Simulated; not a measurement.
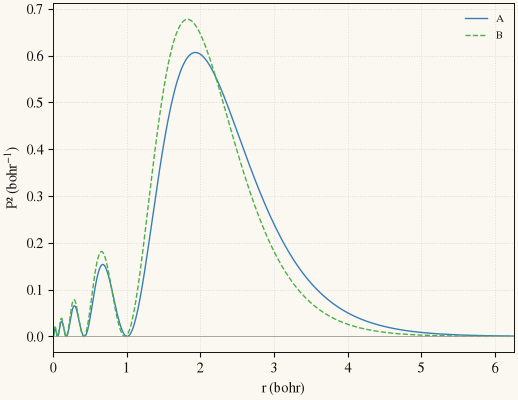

Two nuclei with the same 86 electrons, [Rn], were computed: Fr⁺; Ra²⁺. Method: scalar-relativistic Kohn-Sham, PBE, spin-polarised, spherical densities, finite nucleus; computed with the in-house radial solver.

The plot shows P² of the 6p up orbital in both runs (large components where relativistic).

### Which curve belongs to which run?

A is Fr⁺ (⟨r⟩ = 2.24 bohr, eigenvalue −17.4 eV); B is Ra²⁺ (⟨r⟩ = 2.06 bohr, eigenvalue −28.7 eV). The larger nuclear charge pulls the orbital in.

Time and hardware: of two timed runs behind this, the shorter took 25 s of wall time and the longer 26 s, on one thread (processor not recorded).
